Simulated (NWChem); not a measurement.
## Energy and gradient calculation of Si2HCl3F2

The run: energy and gradient calculation of Si2HCl3F2, SMILES F[Si](F)(Cl)[SiH](Cl)Cl. Method and program: BLYP/6-31G*, RKS (NWChem 7.3.0).

The geometry comes from this level: PBE0-D4/def2-TZVP.

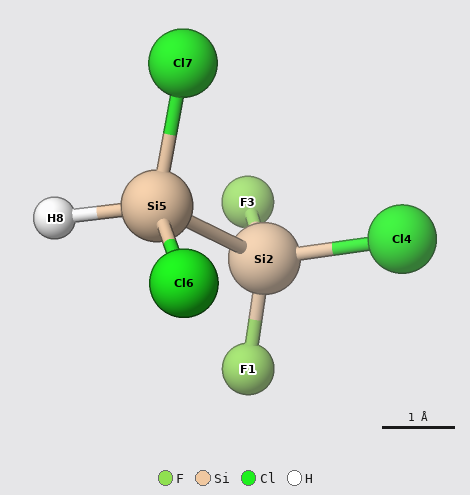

Fig. 1: The structure as given in the input (ball-and-stick view, seen at a tilt; atoms are numbered from 1 in the order of the input). Bond lengths as drawn: Cl–Si 2.02 to 2.04 Å, F–Si 1.58 Å, H–Si 1.48 Å and Si–Si 2.34 Å.

Input:
```python
from ase import Atoms
from ase.calculators.nwchem import NWChem

atoms = Atoms(['F', 'Si', 'F', 'Cl', 'Si', 'Cl', 'Cl', 'H'], positions=[
    [-0.505600, 0.353600, -2.237100],
    [-0.512800, -0.524100, -0.920800],
    [0.111600, -1.927100, -1.300900],
    [-2.428000, -0.800600, -0.331900],
    [0.738900, 0.505800, 0.762500],
    [-0.142700, 2.300700, 1.169100],
    [0.678300, -0.709700, 2.400500],
    [2.152500, 0.744200, 0.402700],
])

calc = NWChem(
    label='cl3f2hsi2',
    theory='dft',
    memory='2200 mb',
    basis='6-31G*',
    basispar='spherical bse',
    dft={'xc': 'becke88 lyp', 'mult': '1', 'grid': 'fine', 'convergence': 'energy 1e-08', 'iterations': '100', 'mulliken': None},
)
atoms.calc = calc

forces = atoms.get_forces()
print(f"energy = {atoms.get_potential_energy():.6f} eV")
print("forces (eV/A):")
for s, f in zip(atoms.symbols, forces):
    print(f"{s:2s} {f[0]:10.5f} {f[1]:10.5f} {f[2]:10.5f}")
print("dipole (e A):", atoms.get_dipole_moment().round(4))
```

File cl3f2hsi2.nwi:
```
title "cl3f2hsi2"

permanent_dir cl3f2hsi2

scratch_dir cl3f2hsi2

start cl3f2hsi2

geometry units angstrom nocenter noautosym noautoz
  F  -5.0560000000000005e-01 3.5360000000000003e-01 -2.2370999999999999e+00
  Si -5.1280000000000003e-01 -5.2410000000000001e-01 -9.2079999999999995e-01
  F  1.1160000000000000e-01 -1.9271000000000000e+00 -1.3008999999999999e+00
  Cl -2.4279999999999999e+00 -8.0059999999999998e-01 -3.3189999999999997e-01
  Si 7.3890000000000000e-01 5.0580000000000003e-01 7.6249999999999996e-01
  Cl -1.4269999999999999e-01 2.3007000000000000e+00 1.1691000000000000e+00
  Cl 6.7830000000000001e-01 -7.0970000000000000e-01 2.4005000000000001e+00
  H  2.1524999999999999e+00 7.4419999999999997e-01 4.0270000000000000e-01
end

memory 2200 mb

basis spherical bse noprint
   * library 6-31G*
end

dft
  xc becke88 lyp
  mult 1
  grid fine
  convergence energy 1e-08
  iterations 100
  mulliken
end

task dft gradient
```

Machine: 1 thread of Intel Xeon (Granite Rapids), 16 GiB of memory available, shared host.

Launched with:
```bash
export ASE_NWCHEM_COMMAND="nwchem PREFIX.nwi > PREFIX.nwo"
python run.py
```

Log:
```
energy = -58776.511327 eV
forces (eV/A):
F     0.02062    0.80254   -1.14872
Si    0.19839    0.45575    0.97147
F     0.57480   -1.24339   -0.31090
Cl   -0.90986   -0.14110    0.25670
Si    0.13205   -0.23053   -0.65213
Cl   -0.31013    0.84106    0.18939
Cl    0.06227   -0.52528    0.74860
H     0.23181    0.04088   -0.05446
dipole (e A): [ 0.2386  0.0525 -0.0304]
```

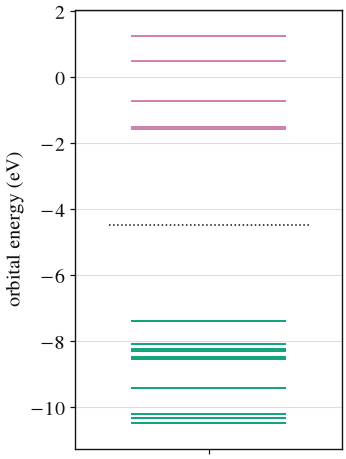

Fig. 2: Orbital energies near the frontier; the dotted line parts filled from empty levels, and levels within 0.02 eV of each other stand side by side. Highest filled −7.37 eV, lowest empty −1.56 eV, 5.81 eV apart.

Results in brief:

```json
{"quantity": "outcome", "value": "converged"}
{"quantity": "total energy", "value": "−2159.996969 hartree"}
{"quantity": "basis functions", "value": "120"}
{"quantity": "largest force", "value": "1.405 eV/Å"}
{"quantity": "HOMO", "value": "−7.37 eV"}
{"quantity": "LUMO", "value": "−1.56 eV"}
{"quantity": "dipole moment", "value": "1.18 D"}
{"quantity": "wall time", "value": "44 s"}
{"quantity": "peak memory", "value": "0.13 GiB"}
```
